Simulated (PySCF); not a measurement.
# C6H11NOSi: what the fields show

Input

```
{"job": {"kind": "nmr", "xc": "PBE0", "basis": "pcSseg-1"}, "charge": 0, "multiplicity": 1}
N      2.918778    -0.943537    -1.743106
C      2.561498    -0.318855    -0.854908
C      2.108239     0.465757     0.265214
C      0.573968     0.462282     0.371241
C      0.036298    -0.960549     0.548247
C     -1.441051    -0.960974     0.945070
Si    -2.415128     0.061350    -0.333701
O     -1.418332     1.271614    -0.770551
C     -0.031040     1.134473    -0.864847
H      2.548136     0.048642     1.175939
H      2.477101     1.488176     0.139854
H      0.287472     1.056443     1.246706
H      0.171075    -1.509429    -0.387847
H      0.625694    -1.474806     1.314649
H     -1.535421    -0.523768     1.941145
H     -1.793404    -1.988608     1.022225
H     -2.737071    -0.798205    -1.477756
H     -3.544741     0.802351     0.203110
H      0.225254     0.553088    -1.760109
H      0.377527     2.145235    -0.983610
```

Command:

```sh
OMP_NUM_THREADS=1 python probes_run.py task.json out
```

Geometry: GFN2-xTB.

The calculation used PBE0/pcSseg-1, SCF density, gas phase, non-relativistic in PySCF 2.14.0.

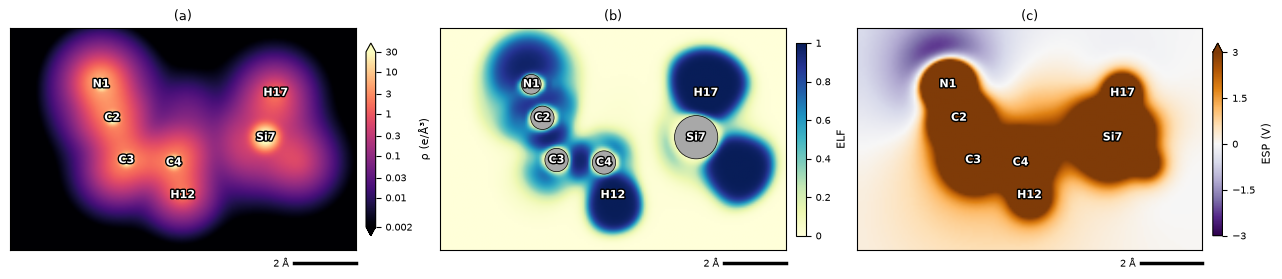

Figure 1. (a) electron density; (b) ELF; (c) electrostatic potential on the plane of atoms C3, C4 and H12. Grey discs cover the atomic cores in the ELF map.

Interpret the plot.

Answer.
- The plane passes through N, C, Si and H nuclei.
- C–N (1.14 Å): ρ at the midpoint is about 3.6 e/Å³; the ELF peaks at about 0.85 between the atoms; a multiple bond.
- C–C (1.44 Å): ρ at the midpoint is about 1.8 e/Å³; the ELF peaks at about 0.95 between the atoms, as expected for a covalent bond.
- C–H (1.10 Å): ρ is about 2 e/Å³ halfway; the ELF climbs to about 1 towards the hydrogen, as it does in any bond to H: an ordinary covalent bond to hydrogen.
- C–C (1.54 Å): ρ at the midpoint is about 1.6 e/Å³; the ELF peaks at about 0.95 between the atoms: a shared electron pair.
- The ELF also peaks beside N1, away from the bonds: lone-pair regions.
- In this plane, outside the dense part of the molecule, the potential is most negative (−2.2 V) near N1.

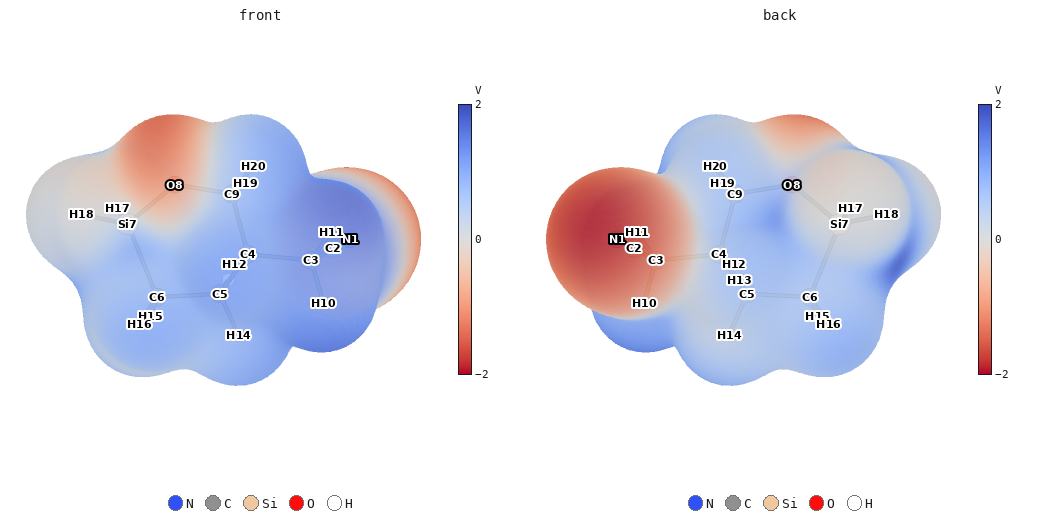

Figure 2. The molecular electrostatic potential painted on the density surface at 0.002 e/bohr³, seen from the front and from behind; red is negative and blue positive.

Describe the electrostatic potential map.

Answer. The most negative region (about −1.8 V, or −42 kcal/mol for a unit charge) lies over N1, the most positive (about +1.5 V, or +35 kcal/mol for a unit charge) over Si7. N1 is a likely acceptor of a hydrogen bond.

What dipole moment does the calculation give?

Answer. Its dipole moment is 3.64 D.

Timing: the PBE0/pcSseg-1 NMR shielding run behind this (20 atoms in its input) took 2.5 min (wall time) on one thread of Intel Xeon at 2.5 GHz, with a peak memory of 1 GiB. The host was shared with other jobs, which can slow a run.
